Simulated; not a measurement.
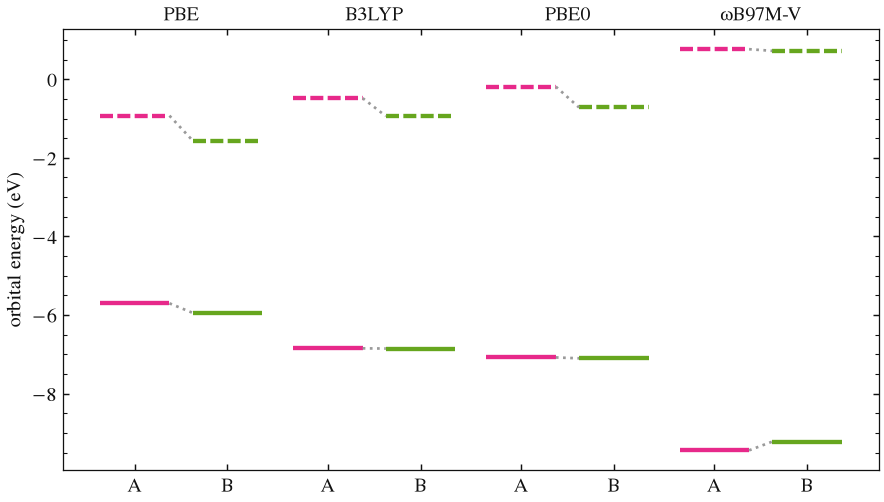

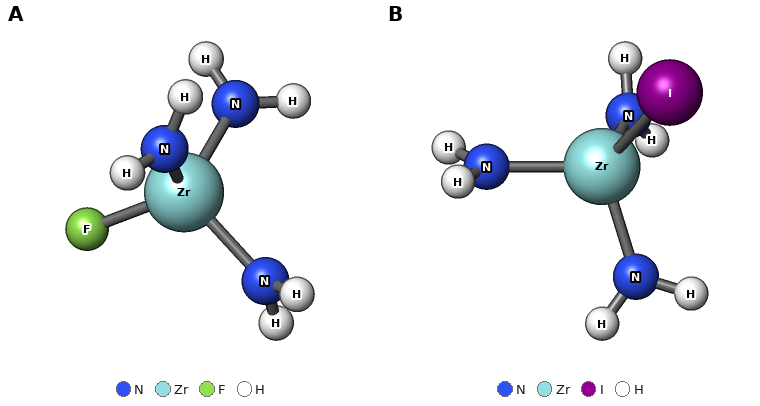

One change: A, ZrN₃H₆F (SMILES [NH2][Zr]([NH2])([NH2])[F]), becomes B, ZrN₃H₆I (SMILES [NH2][Zr]([NH2])([NH2])[I]). F on Zr is replaced by I. HOMO (solid) and LUMO (dashed) computed in def2-TZVPP at PBE0-D4/def2-TZVP geometries, both minima by their frequencies, gas phase. Empty levels above zero depend strongly on the basis.

What does the change do to HOMO and LUMO?

Answer. PBE: the HOMO falls by 0.24 eV, the LUMO falls by 0.63 eV, and the separation goes from 4.78 to 4.39 eV. B3LYP: the HOMO hardly moves, the LUMO falls by 0.46 eV, and the separation goes from 6.37 to 5.91 eV. PBE0: the HOMO falls by 0.02 eV, the LUMO falls by 0.53 eV, and the separation goes from 6.89 to 6.38 eV. ωB97M-V: the HOMO rises by 0.22 eV, the LUMO falls by 0.04 eV, and the separation goes from 10.21 to 9.94 eV.

Do the functionals agree on the effect?

Answer. Not on every direction; the HOMO shift lies between −0.24 and 0.22 eV and the LUMO shift between −0.63 and −0.04 eV, while the separations themselves differ by up to 5.6 eV between functionals.

Note: core potentials past krypton; spin-orbit coupling is left out, and with I it can shift these values.
